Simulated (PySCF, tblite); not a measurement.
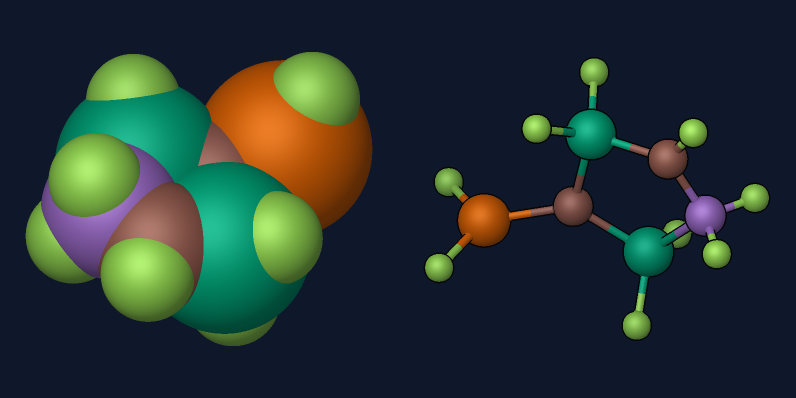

The same structure drawn twice, from different directions. Colours: aluminium orange, nitrogen brown, silicon teal, carbon purple, hydrogen green.

The geometry was computed by an optimisation with GFN2-xTB. A GFN2-xTB frequency run at this geometry shows a minimum.

Give the formula.

CH9AlN2Si2, 15 atoms: 1 carbon, 9 hydrogen, 1 aluminium, 2 nitrogen and 2 silicon.

What is the point group of this geometry?

C1.

More results for the same structure follow; atom numbers are the same in all pictures, views and colours differ.

## Geometry

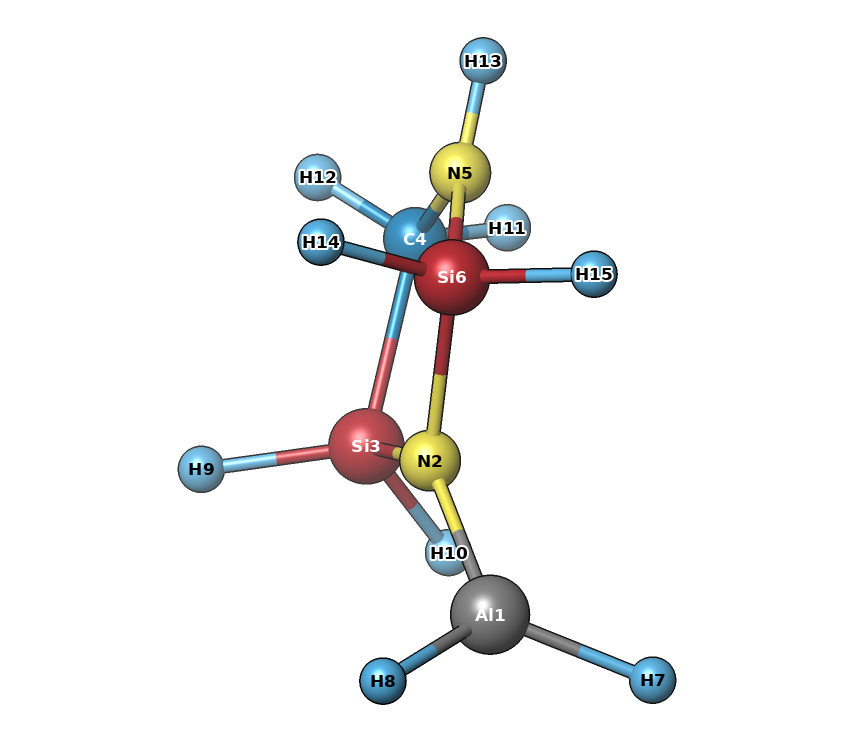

Si3 lies behind N2. The molecule seen a little off the N2–Si3 bond, N2 in front. Atoms fade into the background with distance from the viewer. A GFN2-xTB frequency run at this geometry shows a minimum.

What is the torsion angle Si6–N2–Si3–C4? The sign is positive where the front bond must turn clockwise to cover the back bond.

18°, synperiplanar.

## Electronic properties

A GFN2-xTB frequency run at this geometry shows a minimum. Properties computed with B3LYP/def2-SVPD, gas phase (PySCF 2.14.0). Excitations: vertical, linear response.

Computed properties:

- dipole moment: 1.66 D
- HOMO energy (Kohn–Sham orbital): −6.53 eV
- LUMO energy (Kohn–Sham orbital): −1.56 eV
- HOMO–LUMO gap: 4.97 eV
- mean static polarisability: 100.4 bohr³
- lowest vertical singlet excitation: 4.16 eV
- its oscillator strength: 0.002

## NMR shielding

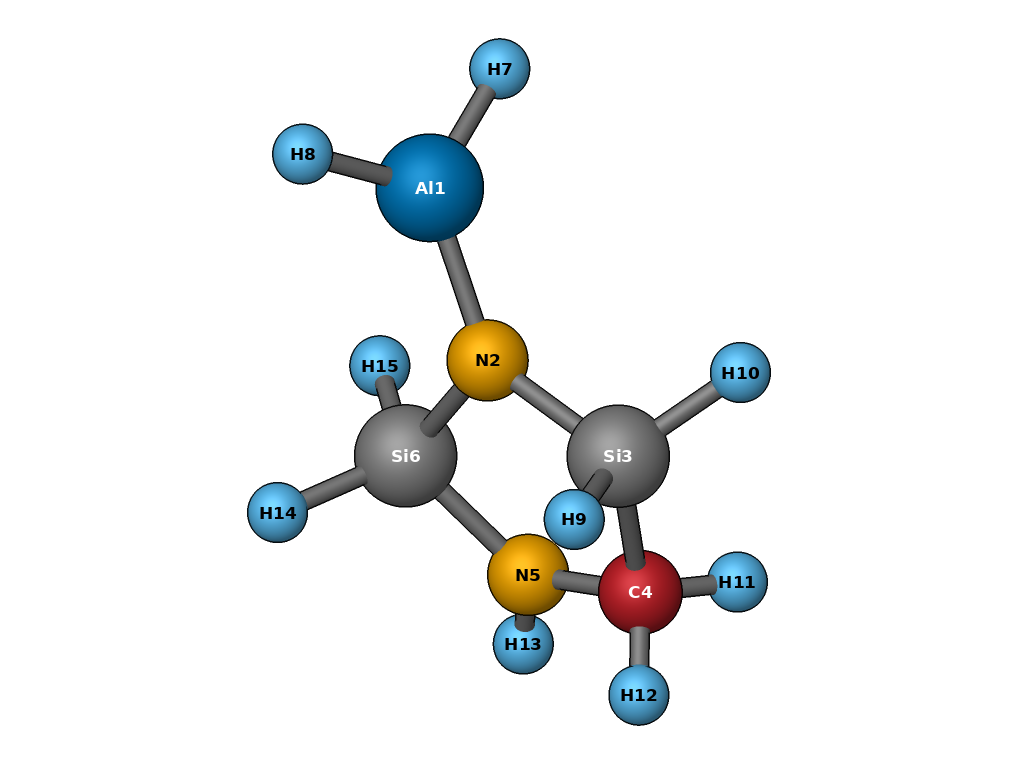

A GFN2-xTB frequency run at this geometry shows a minimum. Properties computed with GIAO PBE0/pcSseg-1 NMR shielding, non-relativistic, gas phase (PySCF 2.14.0). Principal shieldings σ11 ≤ σ22 ≤ σ33, span Ω = σ33 − σ11, skew κ = 3(σiso − σ22)/Ω.

Which N atom has the most anisotropic shielding?

N5, with a span of 125 ppm.

Give the shielding tensors of the N atoms.

```csv
atom,σ11,σ22,σ33,σiso,Ω,κ
N2,179.3,238.2,274.0,230.5,94.6,−0.24
N5,204.3,242.6,329.2,258.7,124.9,0.39
```

Shieldings and span in ppm.

## Ring current

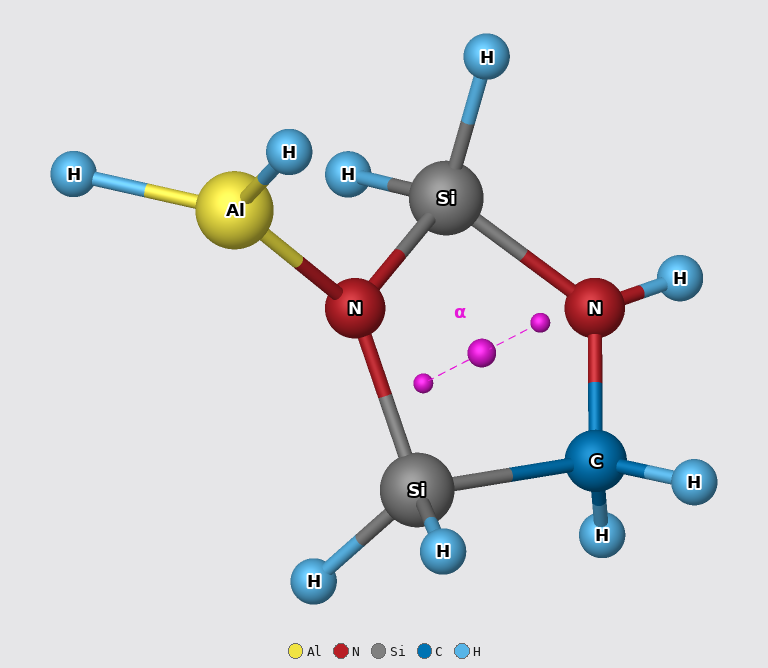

The small points mark where nucleus-independent chemical shifts (NICS) were computed: at the centre of each lettered ring and 1 Å above and below it. A GFN2-xTB frequency run at this geometry shows a minimum. Method: GIAO PBE0/pcSseg-1 NMR shielding, non-relativistic, gas phase (PySCF 2.14.0).

Give NICS(0), NICS(1) and the out-of-plane component NICS(1)zz for each ring (means of the two sides).

```csv
ring,members,NICS(0),NICS(1),NICS(1)zz
α,CN2Si2,−6.1,−2.3,−2.7
```

Values in ppm.

What do the values say about the ring currents?

Ring α: weak, as in a non-aromatic ring. NICS is one index among several.

## Charges

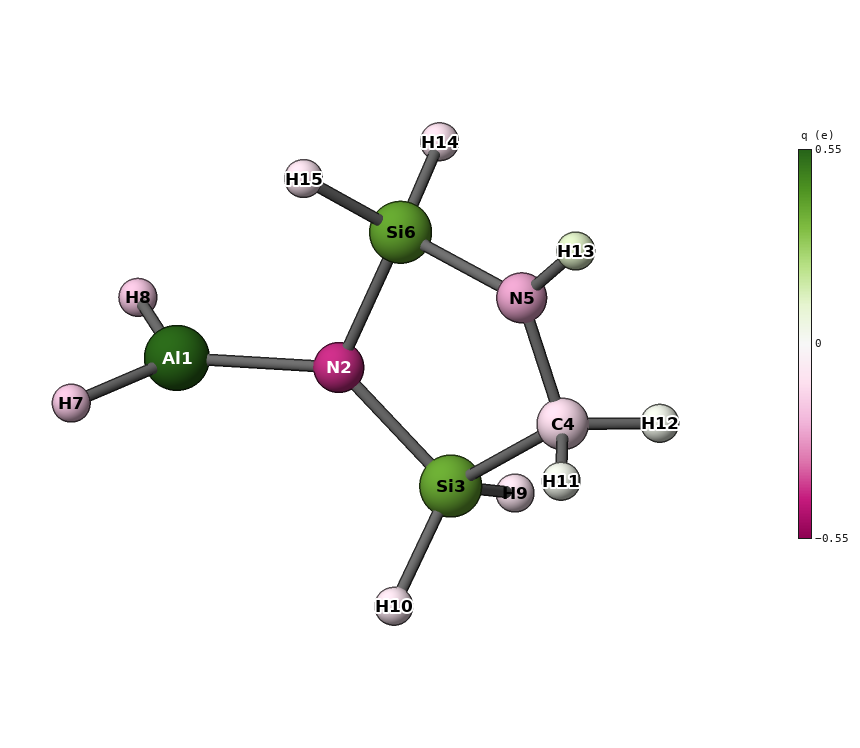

Atoms are coloured by their Hirshfeld charges. A GFN2-xTB frequency run at this geometry shows a minimum. Properties computed with PBE0/pcSseg-1, gas phase (PySCF 2.14.0).

List the Hirshfeld charges.

| atom | value (e) |
| --- | --- |
| Al1 | 0.54 |
| N2 | −0.42 |
| Si3 | 0.37 |
| C4 | −0.11 |
| N5 | −0.25 |
| Si6 | 0.38 |
| H7 | −0.17 |
| H8 | −0.17 |
| H9 | −0.09 |
| H10 | −0.08 |
| H11 | 0.03 |
| H12 | 0.03 |
| H13 | 0.12 |
| H14 | −0.09 |
| H15 | −0.09 |

The geometry is semi-empirical. Around Al, Si such bond lengths and angles can be off by a tenth of an ångström or more and by several degrees, and values that hang on the shape move with them.

Wall times with 15 atoms in the input: PBE0/pcSseg-1 NMR shielding in PySCF, 42 s; TDDFT B3LYP/def2-SVPD in PySCF, 66 s. They ran on one thread of Arm Neoverse N1. The hosts were shared with other jobs, which can slow a run.
